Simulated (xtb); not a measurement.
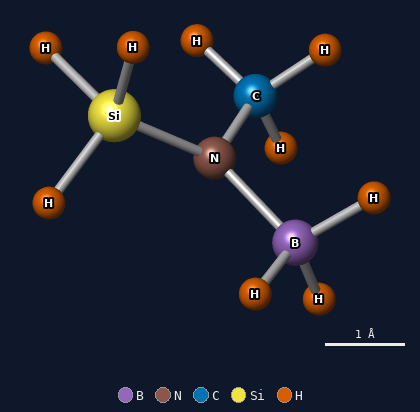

Fig. 1: The structure as given in the input (ball-and-stick view, seen at a tilt). Bond lengths as drawn: B–H 1.21 to 1.23 Å, B–N 1.57 Å, C–H 1.10 Å, C–N 1.43 Å, H–Si 1.47 to 1.50 Å and N–Si 1.68 Å.

**CH9BNSi (charge −2): geometry relaxation (part 1 of 3)**

System: CH9BNSi, charge −2, multiplicity 2.
Method: GFN1-xTB (xtb 6.7.1).

The run did not end well. The geometry is that of the parent species in another charge or spin state. The geometry comes from this level: GFN2-xTB.

Input file (coord):
```
$coord
      0.211346969778      2.524957561419     -1.537367791428  b
     -0.285140774945      0.150289918691      0.165445522211  n
      0.893008977453      0.347747401454      2.593479030698  c
     -1.117130495834     -2.657616335367     -1.045642156539  si
     -0.878325805465      2.266537513876     -3.539872771171  h
     -0.566691070253      4.392422712296     -0.423582110835  h
      2.491358230923      2.729425928103     -1.902557365012  h
      0.433257508593     -1.260617400477      3.822065573362  h
      2.967134577320      0.463795482767      2.447308714958  h
      0.261689273738      2.090377244539      3.522638468915  h
     -3.361104679782     -2.469550791445     -2.685092953220  h
     -1.781671584820     -4.360221779133      1.104658303411  h
      0.732231078770     -4.217547456724     -2.521499362611  h
$end
```

Launch command:
```bash
xtb coord --ohess --gfn1 --chrg -2 --uhf 1 --json --norestart > xtb.out 2> xtb.err
```

Log:
```
* xtb version 6.7.1
   ID    Z sym.   atoms
    1    5 b      1
    2    7 n      2
    3    6 c      3
    4   14 si     4
    5    1 h      5-13

           -------------------------------------------------
          |                Calculation Setup                |
           -------------------------------------------------

          program call               : xtb coord --ohess --gfn1 --chrg -2 --uhf 1 --json --norestart
          coordinate file            : coord
          omp threads                :                     1

########################################################################
[WARNING] Please study the warnings concerning your input carefully
-1- prog_main_parseArguments: The use of '--gfn1' is discouraged, please use '--gfn 1' next time
########################################################################

           -------------------------------------------------
          |                 G F N 1 - x T B                 |
           -------------------------------------------------

      * Hamiltonian:
        H0-scaling (s, p, d)           1.850000    2.250000    2.000000
        zeta-weighting                 0.000000
      * Dispersion:
        s8                             2.400000
        a1                             0.630000
        a2                             5.000000
        s9                             0.000000
      * Repulsion:
        kExp                           1.500000
        rExp                           1.000000
      * Coulomb:
        alpha                          2.000000
        third order                    atomic
        anisotropic                    false
      * Halogen bond correction:
        rad-scale                      1.300000
        damping                        0.440000

          ...................................................
          :                      SETUP                      :
          :.................................................:
          :  # basis functions                  40          :
          :  # atomic orbitals                  39          :
          :  # shells                           27          :
          :  # electrons                        27          :
          :  # halogen bonds                     0          :
          :  max. iterations                   250          :
          :  Hamiltonian                  GFN1-xTB          :
          :  restarted?                      false          :
          :  GBSA solvation                  false          :
          :  PC potential                    false          :
          :  electronic temp.          300.0000000     K    :
          :  accuracy                    1.0000000          :
          :  -> integral cutoff          0.2500000E+02      :
          :  -> integral neglect         0.1000000E-07      :
          :  -> SCF convergence          0.1000000E-05 Eh   :
          :  -> wf. convergence          0.2000000E-04 e    :
          :  Broyden damping             0.4000000          :
          :  net charge                         -2          :
          :  unpaired electrons                  1          :
          ...................................................

 iter      E             dE          RMSdq      gap      omega  full diag
   1    -13.5909194 -0.135909E+02  0.823E+00    0.48       0.0  T
   2    -13.6765677 -0.856483E-01  0.482E+00    0.55       1.0  T
   3    -13.7004208 -0.238531E-01  0.178E+00    0.61       1.0  T
   4    -13.7702826 -0.698618E-01  0.154E+00    0.68       1.0  T
   5    -13.7436037  0.266790E-01  0.138E+00    0.67       1.0  T
   6    -13.6864045  0.571992E-01  0.906E-01    0.54       1.0  T
   7    -13.6808739  0.553057E-02  0.178E+00    0.56       1.0  T
   8    -13.6821610 -0.128703E-02  0.209E+00    0.56       1.0  T
   9    -13.7125085 -0.303475E-01  0.108E+00    0.63       1.0  T
  10    -13.7911318 -0.786234E-01  0.162E+00    0.67       1.0  T
  11    -13.9158533 -0.124722E+00  0.217E+00    0.67       1.0  T
  12    -13.9043600  0.114934E-01  0.213E+00    0.67       1.0  T
  13    -14.0064844 -0.102124E+00  0.247E+00    0.66       1.0  T
  14    -14.0077917 -0.130733E-02  0.248E+00    0.66       1.0  T
  15    -14.0422235 -0.344318E-01  0.258E+00    0.66       1.0  T
  16    -13.9862051  0.560185E-01  0.242E+00    0.66       1.0  T
  17    -13.8131781  0.173027E+00  0.177E+00    0.66       1.0  T
  18    -13.7249515  0.882267E-01  0.125E+00    0.62       1.0  T
  19    -13.7063686  0.185829E-01  0.110E+00    0.59       1.0  T
  20    -13.7027364  0.363217E-02  0.106E+00    0.58       1.0  T
  21    -13.6856504  0.170860E-01  0.935E-01    0.53       1.0  T
  22    -13.6853304  0.319992E-03  0.938E-01    0.53       1.0  T
  23    -13.6873626 -0.203218E-02  0.934E-01    0.53       1.0  T
  24    -13.6801227  0.723992E-02  0.163E+00    0.54       1.0  T
  25    -13.6879799 -0.785726E-02  0.281E+00    0.55       1.0  T
  26    -13.9111517 -0.223172E+00  0.606E+00    0.44       1.0  T
  27   -104.1065275 -0.901954E+02  0.309E+01    0.95       1.0  T
  28   -163.9458354 -0.598393E+02  0.366E+01    0.81       1.0  T
  29   -181.1644846 -0.172186E+02  0.383E+01    0.68       1.0  T
  30   -165.8936268  0.152709E+02  0.368E+01    0.79       1.0  T
  31   -130.5376128  0.353560E+02  0.336E+01    0.97       1.0  T
  32   -168.9658217 -0.384282E+02  0.372E+01    0.87       1.0  T
  33   -158.8226352  0.101432E+02  0.362E+01    0.96       1.0  T
  34   -158.0864468  0.736188E+00  0.362E+01    0.97       1.0  T
  35   -215.7241897 -0.576377E+02  0.429E+01    0.04       1.0  T
  36   -216.9983883 -0.127420E+01  0.432E+01    0.03       1.0  T
  37   -218.9495704 -0.195118E+01  0.437E+01    0.04       1.0  T
  38   -219.9730567 -0.102349E+01  0.440E+01    0.06       1.0  T
  39   -223.7331973 -0.376014E+01  0.459E+01    0.06       1.0  T
  40   -223.6455312  0.876662E-01  0.459E+01    0.06       1.0  T
  41   -224.7327294 -0.108720E+01  0.468E+01    0.04       1.0  T
  42   -226.4575686 -0.172484E+01  0.507E+01    0.05       1.0  T
  43   -226.8517714 -0.394203E+00  0.536E+01    0.07       1.0  T
  44   -226.8827093 -0.309379E-01  0.562E+01    0.07       1.0  T
  45   -226.8861627 -0.345343E-02  0.562E+01    0.07       1.0  T
  46   -226.8349345  0.512283E-01  0.545E+01    0.05       1.0  T
  47   -226.3695305  0.465404E+00  0.506E+01    0.05       1.0  T
  48   -224.9000621  0.146947E+01  0.474E+01    0.55       1.0  T
  49   -223.7078313  0.119223E+01  0.461E+01    0.92       1.0  T
  50   -226.0078301 -0.230000E+01  0.496E+01    0.21       1.0  T
  51   -226.5474425 -0.539612E+00  0.515E+01    0.05       1.0  T
  52   -226.4996762  0.477663E-01  0.512E+01    0.07       1.0  T
  53   -226.8668253 -0.367149E+00  0.535E+01    0.10       1.0  T
  54   -226.9247884 -0.579632E-01  0.542E+01    0.13       1.0  T
  55   -226.8028816  0.121907E+00  0.532E+01    0.09       1.0  T
  56   -226.8816684 -0.787867E-01  0.541E+01    0.12       1.0  T
  57   -227.0619313 -0.180263E+00  0.589E+01    0.35       1.0  T
  58   -227.0236202  0.383111E-01  0.622E+01    0.45       1.0  T
  59   -227.0262885 -0.266828E-02  0.622E+01    0.45       1.0  T
  60   -227.1408237 -0.114535E+00  0.626E+01    0.32       1.0  T
  61   -227.1920061 -0.511824E-01  0.632E+01    0.24       1.0  T
  62   -227.1001892  0.918169E-01  0.655E+01    0.18       1.0  T
  63   -225.7335992  0.136659E+01  0.769E+01    0.90       1.0  T
  64   -225.8145739 -0.809748E-01  0.765E+01    0.83       1.0  T
  65   -224.8614708  0.953103E+00  0.771E+01    0.75       1.0  T
  66   -219.3415976  0.551987E+01  0.844E+01    1.46       1.0  T
  67   -221.7441818 -0.240258E+01  0.816E+01    0.83       1.0  T
  68   -219.8595729  0.188461E+01  0.834E+01    1.01       1.0  T
  69   -216.8137914  0.304578E+01  0.887E+01    0.88       1.0  T
  70   -221.7785107 -0.496472E+01  0.862E+01    0.82       1.0  T
  71   -221.2493447  0.529166E+00  0.866E+01    0.82       1.0  T
  72   -225.2507759 -0.400143E+01  0.812E+01    0.86       1.0  T
  73   -227.0712096 -0.182043E+01  0.708E+01    0.87       1.0  T
  74   -227.0614680  0.974161E-02  0.693E+01    0.67       1.0  T
  75   -226.9192966  0.142171E+00  0.694E+01    0.75       1.0  T
  76   -227.1993474 -0.280051E+00  0.637E+01    0.48       1.0  T
  77   -227.1948646  0.448280E-02  0.621E+01    0.47       1.0  T
  78   -227.1921030  0.276159E-02  0.620E+01    0.47       1.0  T
  79   -227.1868984  0.520463E-02  0.619E+01    0.47       1.0  T
  80   -227.1812174  0.568091E-02  0.636E+01    0.56       1.0  T
  81   -227.2113927 -0.301753E-01  0.629E+01    0.53       1.0  T
  82   -227.1998367  0.115560E-01  0.637E+01    0.58       1.0  T
  83   -227.1923519  0.748479E-02  0.629E+01    0.58       1.0  T
  84   -227.1800828  0.122691E-01  0.627E+01    0.58       1.0  T
  85   -227.1649086  0.151742E-01  0.622E+01    0.58       1.0  T
  86   -227.1618161  0.309247E-02  0.621E+01    0.57       1.0  T
  87   -227.1623415 -0.525392E-03  0.620E+01    0.56       1.0  T
  88   -227.1604116  0.192997E-02  0.621E+01    0.57       1.0  T
  89   -227.1553538  0.505773E-02  0.624E+01    0.60       1.0  T
  90   -227.1457375  0.961628E-02  0.629E+01    0.64       1.0  T
  91   -227.1285331  0.172044E-01  0.633E+01    0.67       1.0  T
  92   -227.0975987  0.309344E-01  0.635E+01    0.72       1.0  T
  93   -227.0462152  0.513835E-01  0.631E+01    0.79       1.0  T
  94   -227.0146830  0.315322E-01  0.622E+01    0.83       1.0  T
  95   -227.0077882  0.689472E-02  0.617E+01    0.84       1.0  T
  96   -227.0124545 -0.466630E-02  0.610E+01    0.87       1.0  T
  97   -227.0131849 -0.730362E-03  0.593E+01    0.98       1.0  T
  98   -226.9078487  0.105336E+00  0.561E+01    1.14       1.0  T
  99   -226.3977247  0.510124E+00  0.519E+01    1.33       1.0  T
 100   -224.3193865  0.207834E+01  0.478E+01    1.11       1.0  T
 101   -222.6470442  0.167234E+01  0.464E+01    1.13       1.0  T
 102   -219.8735363  0.277351E+01  0.449E+01    1.25       1.0  T
 103   -215.3395518  0.453398E+01  0.435E+01    1.21       1.0  T
 104    -11.6280635  0.203711E+03  0.262E+01    1.70       1.0  T
 105   -224.2273519 -0.212599E+03  0.472E+01    1.19       1.0  T
 106      0.0991866  0.224327E+03  0.190E+01    1.55       1.0  T
 107   -213.1653905 -0.213265E+03  0.985E+01    0.30       1.0  T
 108   -227.1315415 -0.139662E+02  0.161E+01    0.68       1.0  T
 109   -226.4491770  0.682365E+00  0.167E+01    1.07       1.0  T
 110   -226.2726999  0.176477E+00  0.181E+01    0.93       1.0  T
 111   -225.4756304  0.797069E+00  0.154E+01    0.66       1.0  T
 112   -148.9791638  0.764965E+02  0.241E+01    1.44       1.0  T
 113      0.5900743  0.149569E+03  0.221E+01    0.65       1.0  T
 114    -11.5377290 -0.121278E+02  0.278E+01    2.36       1.0  T
 115   -199.9183917 -0.188381E+03  0.237E+01    0.24       1.0  T
 116   -214.4588105 -0.145404E+02  0.232E+01    1.97       1.0  T
 117   -204.0475716  0.104112E+02  0.236E+01    1.81       1.0  T
 118   -212.0925118 -0.804494E+01  0.234E+01    2.06       1.0  T
 119   -215.9461971 -0.385369E+01  0.229E+01    1.65       1.0  T
 120   -216.3516970 -0.405500E+00  0.229E+01    1.65       1.0  T
 121   -215.7782869  0.573410E+00  0.230E+01    1.66       1.0  T
 122   -214.9679709  0.810316E+00  0.231E+01    1.68       1.0  T
 123   -217.2954531 -0.232748E+01  0.227E+01    1.59       1.0  T
 124   -222.1094757 -0.481402E+01  0.214E+01    1.21       1.0  T
 125   -224.8135922 -0.270412E+01  0.198E+01    0.62       1.0  T
 126   -225.9817167 -0.116812E+01  0.188E+01    0.22       1.0  T
 127   -226.4367267 -0.455010E+00  0.181E+01    0.36       1.0  T
 128   -226.3377554  0.989713E-01  0.184E+01    0.65       1.0  T
 129   -226.6851568 -0.347401E+00  0.177E+01    0.79       1.0  T
 130   -227.0507322 -0.365575E+00  0.167E+01    0.94       1.0  T
 131   -227.3687922 -0.318060E+00  0.155E+01    1.00       1.0  T
 132   -227.4239437 -0.551514E-01  0.152E+01    1.02       1.0  T
 133   -227.4299284 -0.598469E-02  0.151E+01    1.01       1.0  T
 134   -227.4071900  0.227384E-01  0.152E+01    0.99       1.0  T
 135   -227.4391321 -0.319421E-01  0.150E+01    0.98       1.0  T
 136   -227.4738510 -0.347189E-01  0.149E+01    0.93       1.0  T
 137   -227.4890844 -0.152333E-01  0.148E+01    0.98       1.0  T
 138   -227.5391883 -0.501040E-01  0.144E+01    0.98       1.0  T
 139   -227.7295739 -0.190386E+00  0.127E+01    1.00       1.0  T
 140   -227.8355632 -0.105989E+00  0.113E+01    1.00       1.0  T
 141   -227.8904796 -0.549164E-01  0.102E+01    0.97       1.0  T
 142   -227.9284647 -0.379851E-01  0.928E+00    0.94       1.0  T
 143   -227.9571323 -0.286675E-01  0.833E+00    0.89       1.0  T
 144   -227.9768248 -0.196926E-01  0.747E+00    0.84       1.0  T
 145   -227.9900690 -0.132442E-01  0.671E+00    0.78       1.0  T
 146   -227.9995828 -0.951380E-02  0.604E+00    0.72       1.0  T
 147   -228.0069766 -0.739373E-02  0.540E+00    0.67       1.0  T
 148   -228.0127575 -0.578094E-02  0.477E+00    0.61       1.0  T
 149   -228.0168586 -0.410107E-02  0.417E+00    0.55       1.0  T
 150   -228.0194212 -0.256267E-02  0.369E+00    0.51       1.0  T
 151   -228.0211191 -0.169782E-02  0.333E+00    0.48       1.0  T
 152   -228.0227989 -0.167984E-02  0.307E+00    0.49       1.0  T
 153   -228.0255529 -0.275403E-02  0.281E+00    0.52       1.0  T
 154   -228.0309382 -0.538525E-02  0.242E+00    0.62       1.0  T
 155   -228.0452421 -0.143039E-01  0.183E+00    0.81       1.0  T
 156   -227.9812827  0.639594E-01  0.194E+00    0.88       1.0  T
 157   -228.0515518 -0.702691E-01  0.935E-01    0.86       1.0  T
 158   -228.0489457  0.260612E-02  0.857E-01    0.90       1.0  T
 159   -228.0521823 -0.323657E-02  0.749E-01    0.97       1.0  T
 160   -228.0550041 -0.282184E-02  0.523E-01    0.96       1.0  T
 161   -228.0548315  0.172593E-03  0.466E-01    0.97       1.0  T
 162   -228.0552126 -0.381109E-03  0.372E-01    0.97       1.0  T
 163   -228.0552021  0.104821E-04  0.340E-01    0.98       1.0  T
 164   -228.0552961 -0.939735E-04  0.288E-01    0.98       1.0  T
 165   -228.0552993 -0.323563E-05  0.266E-01    0.98       1.0  T
 166   -228.0553340 -0.346758E-04  0.227E-01    0.98       1.0  T
```

The xtb run behind this (13 atoms in its input) lasted 0.25 s of wall time on one thread of AMD EPYC 7R43 (Zen 3). The host was shared with other jobs, which can slow a run.
